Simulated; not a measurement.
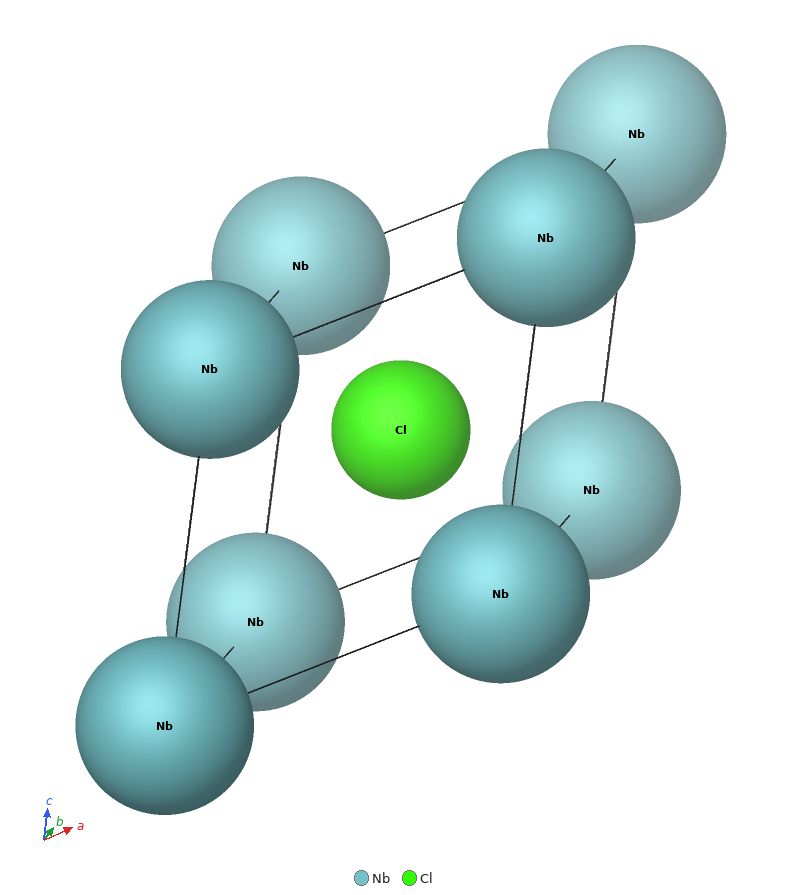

Drawn in the spheres-only manner and seen slightly off an axis. The simulation cell is outlined; an atom on or near a face, edge or corner is repeated at each equivalent position.

Theory: DFT, PAW plane waves, r2SCAN. Numerical settings: a basis cut at 500 eV, k-points on an 11×11×11 grid, Fermi-Dirac smearing of 0.1 eV, no spin polarisation. The pressure of the cell is 20 GPa.

Give the Bader charge of each element.

Answer. Nb +1.23 e; Cl -1.23 e.

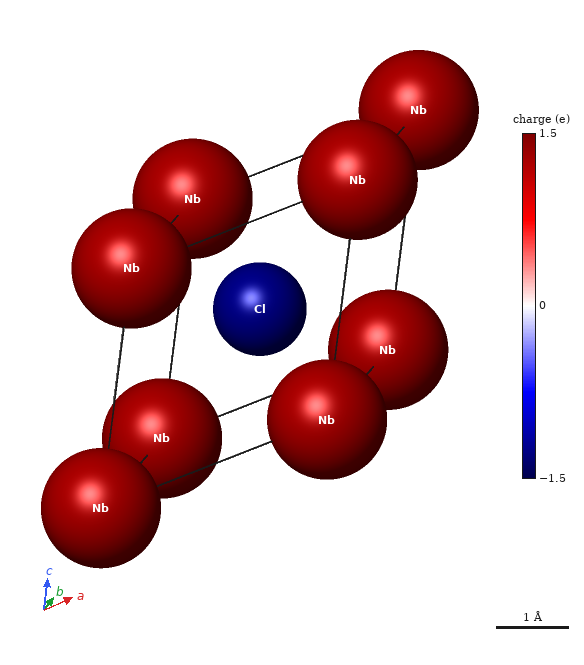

The atoms coloured by those charges.

The structure was taken from a generated cell, made by putting these elements into a known structure type (the compound may or may not exist in this form). The structure drawn was relaxed with DFT, PAW plane waves, r2SCAN.

At this level of theory the cell isn't at rest (compressed, at 20 GPa), so its distances can differ from those at equilibrium, the more so the softer the solid.

Time and hardware: the run behind this (2 atoms in its input) took 26 s on 2 threads of Arm Neoverse V1, with a peak memory of 0.49 GiB. The host was shared, so the time is rough. The program was a development build.
